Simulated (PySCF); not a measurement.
**CH3P (phosphethene) at RPA/STO-3G**

What is the energy change on altering one bond length of CH3P (phosphethene) at RPA/STO-3G? 

Program for the calculation: PySCF 2.14.0.

### Step 1. The molecule

CH3P has 5 atoms, charge 0, and is taken as a singlet. As SMILES, `C=P`. Geometry: a GFN2-xTB relaxation, a rough one for these elements and not checked as a minimum.

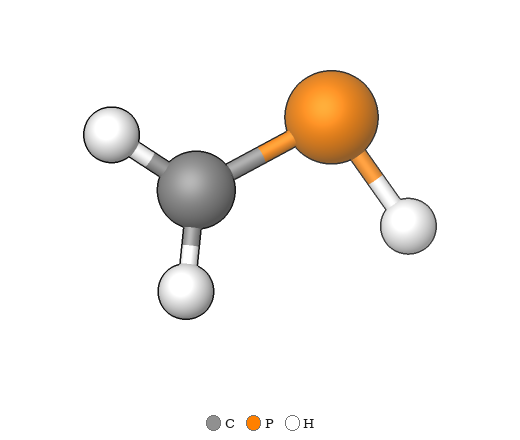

The structure, seen from a chosen angle (carbon grey, phosphorus orange, hydrogen white).

### Step 2. A single-point energy at RPA/STO-3G

calc.py

```python
from pyscf import gto, scf
from pyscf.gw.rpa import RPA

mol = gto.M(
    atom='''
C     -0.215490    -0.492820     0.091040
P      0.745240     0.776720     0.571430
H     -0.319450    -1.355480     0.729180
H     -0.760850    -0.526780    -0.836820
H      0.550550     1.598360    -0.554830
''',
    max_memory=1860,
    spin=0,
    basis='sto-3g',
    verbose=4,
)

mf = scf.RHF(mol)
mf.conv_tol = 1e-10
mf.kernel()
if not mf.converged:
    mf = mf.newton().run(mf.mo_coeff, mf.mo_occ)

rpa = RPA(mf, frozen=6)
rpa.kernel()
e_exx = mf.e_tot
energy = e_exx + rpa.e_corr
print('Final energy', energy)
```

Command:

```
$ OMP_NUM_THREADS=1 python calc.py
```

Standard output:

```text
PySCF version 2.14.0

[INPUT] num. atoms = 5
[INPUT] num. electrons = 24
[INPUT] charge = 0
[INPUT] spin (= nelec alpha-beta = 2S) = 0
[INPUT] symmetry False subgroup None
[INPUT] Mole.unit = angstrom
[INPUT] Symbol           X                Y                Z      unit          X                Y                Z       unit  Magmom
[INPUT]  1 C     -0.215490000000  -0.492820000000   0.091040000000 AA   -0.407217082583  -0.931294828708   0.172040666380 Bohr   0.0
[INPUT]  2 P      0.745240000000   0.776720000000   0.571430000000 AA    1.408299497071   1.467788075472   1.079846199360 Bohr   0.0
[INPUT]  3 H     -0.319450000000  -1.355480000000   0.729180000000 AA   -0.603673010492  -2.561485967325   1.377950495510 Bohr   0.0
[INPUT]  4 H     -0.760850000000  -0.526780000000  -0.836820000000 AA   -1.437798121875  -0.995469927898  -1.581360615559 Bohr   0.0
[INPUT]  5 H      0.550550000000   1.598360000000  -0.554830000000 AA    1.040388717879   3.020462648460  -1.048476745692 Bohr   0.0

nuclear repulsion = 48.7771903650414
number of shells = 11
number of NR pGTOs = 51
number of NR cGTOs = 17
basis = sto-3g
ecp = {}

******** <class 'pyscf.scf.hf.RHF'> ********
method = RHF
initial guess = minao
damping factor = 0
level_shift factor = 0
DIIS = <class 'pyscf.scf.diis.CDIIS'>
diis_start_cycle = 1
diis_space = 8
diis_damp = 0
SCF conv_tol = 1e-10
SCF conv_tol_grad = None
SCF max_cycles = 50
direct_scf = True
direct_scf_tol = 1e-13
Set gradient conv threshold to 1e-05
Initial guess from minao.
init E= -375.830043329033
  HOMO = -0.206297037712252  LUMO = 0.0818381741989643  gap/eV = 7.84056
cycle= 1 E= -375.972639906903  delta_E= -0.143  |g|= 0.167  |ddm|=  2.7
  HOMO = -0.253262025940061  LUMO = 0.243351763153241  gap/eV = 13.51355
cycle= 2 E= -375.98319150141  delta_E= -0.0106  |g|= 0.0915  |ddm|= 0.361
  HOMO = -0.251190163130642  LUMO = 0.245225208236292  gap/eV = 13.50815
cycle= 3 E= -375.985713809355  delta_E= -0.00252  |g|= 0.0187  |ddm|= 0.149
  HOMO = -0.259702809728592  LUMO = 0.238047263333094  gap/eV = 13.54447
cycle= 4 E= -375.985905609352  delta_E= -0.000192  |g|= 0.00393  |ddm|= 0.041
  HOMO = -0.25856900596974  LUMO = 0.239115614186137  gap/eV = 13.54269
cycle= 5 E= -375.985915428954  delta_E= -9.82e-06  |g|= 0.00146  |ddm|= 0.0111
  HOMO = -0.258620878076788  LUMO = 0.239077274623775  gap/eV = 13.54306
cycle= 6 E= -375.985917512099  delta_E= -2.08e-06  |g|= 0.000309  |ddm|= 0.00616
  HOMO = -0.258664556639307  LUMO = 0.239042866686413  gap/eV = 13.54331
cycle= 7 E= -375.985917588643  delta_E= -7.65e-08  |g|= 2.46e-05  |ddm|= 0.00122
  HOMO = -0.258661668622478  LUMO = 0.239043543203799  gap/eV = 13.54325
cycle= 8 E= -375.985917589072  delta_E= -4.29e-10  |g|= 1.59e-06  |ddm|= 8.29e-05
  HOMO = -0.258661830703838  LUMO = 0.239043759594529  gap/eV = 13.54326
cycle= 9 E= -375.985917589075  delta_E= -2.44e-12  |g|= 1.61e-07  |ddm|= 5.42e-06
  HOMO = -0.258661808810361  LUMO = 0.239043724337773  gap/eV = 13.54326
Extra cycle  E= -375.985917589074  delta_E= 5.12e-13  |g|= 5.06e-08  |ddm|= 3.75e-07
converged SCF energy = -375.985917589074

******** <class 'pyscf.gw.rpa.RPA'> ********
method = RPA
nocc = 6  nmo = 11
frozen orbitals = 6
mem_avail = 1733.85  mem_blk = 0.00  auxlen = 152

******** <class 'pyscf.df.df.DF'> ********
auxbasis = auxmol.basis = {'H': 'def2-svp-ri', 'P': 'def2-svp-ri', 'C': 'def2-svp-ri'}
Lowest orbital energy difference:  4.9771e-01
E(RPA) = -375.961676750685  E_corr = -0.136696094431167  E_hf = -375.824980656254
Final energy -376.12261368350516
```

Run time: 0.95 s. Hardware: 1 thread of Intel Xeon Platinum 8259CL at 2.50GHz (Skylake/Cascade Lake), shared host; peak memory 0.12 GiB.

### Step 3. The distorted shape, same level

calc.py

```python
from pyscf import gto, scf
from pyscf.gw.rpa import RPA

molecule = gto.Mole()
molecule.atom = '''
C     -0.770345    -1.411144    -0.009532
P      1.408299     1.467788     1.079846
H     -0.966801    -3.041335     1.196378
H     -1.800926    -1.475319    -1.762933
H      1.040389     3.020463    -1.048477
'''
molecule.verbose = 4
molecule.basis = 'sto-3g'
molecule.unit = 'bohr'
molecule.max_memory = 1860
molecule.build()

mf = scf.RHF(molecule)
mf.conv_tol = 1e-10
mf.kernel()
if not mf.converged:
    mf = mf.newton().run(mf.mo_coeff, mf.mo_occ)

rpa = RPA(mf, frozen=6)
rpa.kernel()
e_exx = mf.e_tot
energy = e_exx + rpa.e_corr
print('E(%s) = %.9f' % ('RPA', energy))
```

Command:

```
$ OMP_NUM_THREADS=1 python calc.py
```

Standard output:

```text
PySCF version 2.14.0

[... 59 lines left out ...]
converged SCF energy = -375.894628641325
[... 1 line left out ...]
******** <class 'pyscf.gw.rpa.RPA'> ********
method = RPA
nocc = 6  nmo = 11
frozen orbitals = 6
mem_avail = 1733.76  mem_blk = 0.00  auxlen = 152

******** <class 'pyscf.df.df.DF'> ********
auxbasis = auxmol.basis = {'C': 'def2-svp-ri', 'P': 'def2-svp-ri', 'H': 'def2-svp-ri'}
Lowest orbital energy difference:  3.6765e-01
E(RPA) = -375.894734679423  E_corr = -0.160747212191497  E_hf = -375.733987467232
E(RPA) = -376.055375854
```

Wall time 0.93 s (1 thread of Intel Xeon Platinum 8259CL at 2.50GHz (Skylake/Cascade Lake), shared host); peak memory 0.12 GiB.

### Step 4. Summary of results

Level: RPA/STO-3G, 6 core orbitals frozen.

| quantity | value |
| --- | --- |
| first shape: total energy | -376.12261 Eh |
| first shape: dipole moment (Hartree–Fock density) | 0.36 D |
| first shape: HOMO energy (Hartree–Fock orbitals) | -7.04 eV |
| first shape: LUMO energy (Hartree–Fock orbitals) | 6.50 eV |
| first shape: HOMO–LUMO gap (Hartree–Fock orbitals) | 13.54 eV |
| first shape: RPA correlation energy (valence) | -136.7 mEh |
| distorted shape: total energy | -376.05538 Eh |
| distorted shape: dipole moment (Hartree–Fock density) | 0.62 D |
| distorted shape: HOMO energy (Hartree–Fock orbitals) | -5.04 eV |
| distorted shape: LUMO energy (Hartree–Fock orbitals) | 4.97 eV |
| distorted shape: HOMO–LUMO gap (Hartree–Fock orbitals) | 10.00 eV |
| distorted shape: RPA correlation energy (valence) | -160.7 mEh |
| energy change with the C1–P2 bond stretched from 1.663 to 1.996 Å | 1.830 eV |

What this shows: With the C1–P2 bond stretched from 1.663 to 1.996 Å the energy rises by 1.83 eV (177 kJ/mol). The first shape isn't relaxed at this level, so the change isn't measured from a minimum. Mulliken charges (distorted shape) of the mean-field density run from -0.24 on C1 to +0.28 on P2; they depend strongly on the basis.
